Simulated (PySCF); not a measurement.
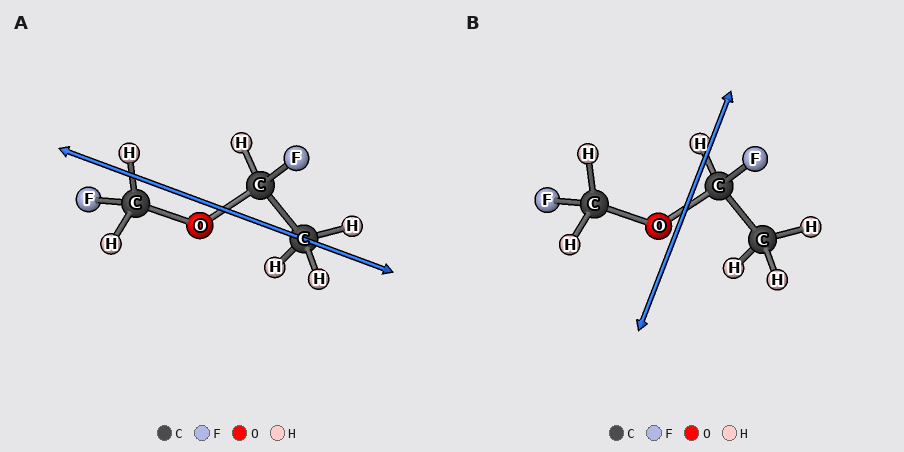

The double arrows show the directions of two transition dipoles from the ground state (lengths mean nothing). Geometry: a frame of a GFN2-xTB molecular-dynamics simulation, not a minimum. Level of theory: TDDFT PBE0/def2-SVPD, vertical, gas phase, core orbitals frozen in the response (PySCF 2.14.0).

One belongs to singlet state 1 and one to singlet state 4. Which is which?

Answer. A: state 4, 9.06 eV (137 nm), oscillator strength 0.030, mainly HOMO → LUMO+2 (weight 0.85).
B: state 1, 8.12 eV (153 nm), oscillator strength 0.036, mainly HOMO → LUMO (weight 0.93).

Time and hardware: the TDDFT PBE0/def2-SVPD run behind this (12 atoms in its input) took 40 s (wall time) on one thread (processor not recorded).
